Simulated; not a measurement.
# Frequency calculation, with input and output: CH4Cl2Sn

The run: frequency calculation of CH4Cl2Sn. Method and program: RKS PBE0/def2-SVP.

It belongs to a series of runs on one base structure; here: vibrations at the highest image of the band. Figures and captions count atoms from 1; the log counts them from 0 in places.

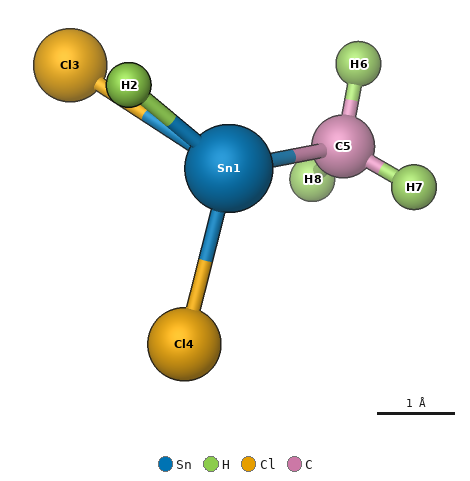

**Figure 1.** The structure (ball-and-stick view, seen at a tilt; atoms are numbered from 1 in the order of the input). Sticks mark near contacts. Bond lengths as drawn: Cl–Sn 2.37 to 2.65 Å, C–H 1.10 Å, C–Sn 2.15 Å and H–Sn 1.79 Å.

## Input
```yaml
crystal:
  periodic: [false, false, false]
  atoms:
    - { symbol: Sn, position_ang: [-0.41383, 0.049887, 0.424696] }
    - { symbol: H, position_ang: [0.839246, 0.263174, 1.686973] }
    - { symbol: Cl, position_ang: [2.184844, -0.374293, 0.742536] }
    - { symbol: Cl, position_ang: [-0.556871, 1.759527, -1.210818] }
    - { symbol: C, position_ang: [-1.011956, -1.701941, -0.672281] }
    - { symbol: H, position_ang: [-0.787569, -2.598891, -0.079721] }
    - { symbol: H, position_ang: [-2.087962, -1.64526, -0.88802] }
    - { symbol: H, position_ang: [-0.443902, -1.710903, -1.612966] }
basis:
  gaussian: { orbitals: def2-SVP }
hamiltonian:
  xc: pbe0
phonons: {}
```

Hardware: 2 threads of Arm Neoverse V1, 24 GiB of memory available, shared host.

Launched with:
```bash
dft run input.yaml --threads 2 --pin off --max-ram 3072MiB --backend cpu --events-out ev --progress --plain --runs-dir out
```

## Log
```
Engine: dft, aarch64-unknown-linux-gnu
Functional definition: PBE0
  parameter a = 0.25
  parameter kappa = 0.804
  parameter beta = 0.06672455060314922
  exchange = (1 - a)*pbe_x(kappa = kappa, mu = beta*pi^2/3) + a*exact_x
  correlation = pbe_c(beta = beta)
1094 factors; integrals over basis functions are off by at most 3.9e-4 eV
mean field evaluation 1: about -31956.2696 eV, gradient 4.4e1 eV
mean field evaluation 2: about -31951.9054 eV, gradient 5.6e1 eV
mean field evaluation 4: about -31961.3597 eV, gradient 2.3e0 eV
mean field evaluation 8: about -31961.4064 eV, gradient 6.8e-2 eV
mean field evaluation 16: about -31961.4064 eV, gradient 6.5e-5 eV
mean field -31961.40642132 eV, -1174.5600217641 hartree, gradient 6.5e-5 eV, S^2 0.000000; 0 other end points of the search recorded, 0 dependent functions left out
the calculation of the forces begins
reference -31961.40644890 eV, -1174.5600227776 hartree; 33, 33 occupied and 63, 63 virtual orbitals, 1094 factors
these checks for a lower state are left out or cut short: stability, starts, cluster_reference, orbital_swaps, neighbouring_geometries, increment
1094 factors; integrals over basis functions are off by at most 3.9e-4 eV
mean field -31961.40639572 eV, -1174.5600208235 hartree, gradient 1.4e-6 eV, S^2 0.000000; 0 other end points of the search recorded, 0 dependent functions left out
[... from here on the field's lines of each further geometry are left out, up to the last ...]
the calculation of the forces begins
reference -31961.40636551 eV, -1174.5600197131 hartree; 33, 33 occupied and 63, 63 virtual orbitals, 1094 factors
these checks for a lower state are left out or cut short: stability, starts, cluster_reference, orbital_swaps, neighbouring_geometries, increment
1094 factors; integrals over basis functions are off by at most 3.9e-4 eV
mean field -31961.40634188 eV, -1174.5600188447 hartree, gradient 1.3e-6 eV, S^2 0.000000; 0 other end points of the search recorded, 0 dependent functions left out
the calculation of the forces begins
reference -31961.40636946 eV, -1174.5600198584 hartree; 33, 33 occupied and 63, 63 virtual orbitals, 1094 factors
WARN: phonons: modes at or below zero, which the zero-point energy, F, S and C_V leave out: 1, the lowest at -981.10 cm⁻¹. A minimum has none, and a first-order saddle one
Total energy: -31961.40644890 eV, -1174.5600227776 hartree
Atom 0 at    -0.413830     0.049887     0.424696 Å, force    -0.000495    -0.000528    -0.001539 eV/Å
Atom 1 at     0.839246     0.263174     1.686973 Å, force    -0.000126     0.000341     0.001129 eV/Å
Atom 2 at     2.184844    -0.374293     0.742536 Å, force     0.000459    -0.000408     0.000068 eV/Å
Atom 3 at    -0.556871     1.759527    -1.210818 Å, force     0.000138     0.000139    -0.000220 eV/Å
Atom 4 at    -1.011956    -1.701941    -0.672281 Å, force     0.000637     0.001177     0.001309 eV/Å
Atom 5 at    -0.787569    -2.598891    -0.079721 Å, force     0.000230    -0.000336    -0.000477 eV/Å
Atom 6 at    -2.087962    -1.645260    -0.888020 Å, force    -0.000427    -0.000586     0.000408 eV/Å
Atom 7 at    -0.443902    -1.710903    -1.612966 Å, force    -0.000417     0.000202    -0.000679 eV/Å
Dipole moment:    -0.562670    -0.438757     0.238915 e Å
Vibrations: -981.10 44.19 80.51 103.77 135.64 287.58 365.71 511.99 519.03 736.96 757.67 1192.77 1414.20 1417.02 1604.98 3073.68 3202.78 3209.68 cm⁻¹, zero-point energy 1.156658 eV
```

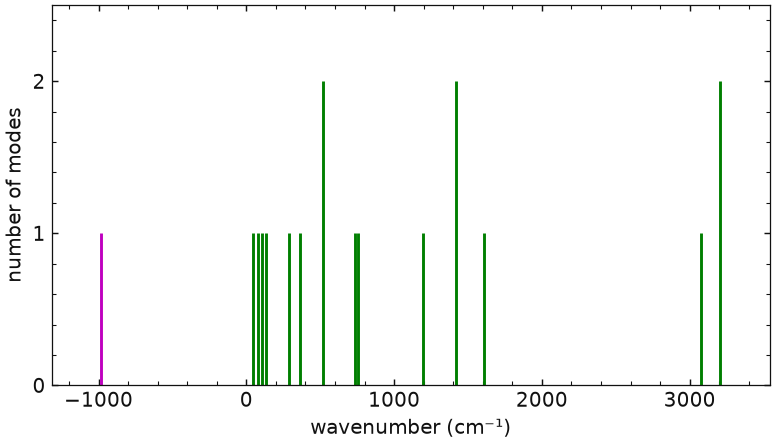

**Figure 2.** Harmonic vibrational wavenumbers from the force constants; neighbouring modes closer than 19 cm⁻¹ are counted in one stick, and imaginary ones are drawn at negative wavenumbers. 18 modes from 981i to 3210 cm⁻¹, 1 imaginary beyond 8i (981i cm⁻¹): a first-order saddle point, if the geometry is stationary.

## Results in brief

- outcome: converged
- total energy: −31961.4064 eV
- mean-field energy: −31961.4064 eV
- largest force (length of the vector): 0.002 eV/Å
- wall time: 91 s (CPU time 2.8 min)
- peak memory: 0.22 GiB
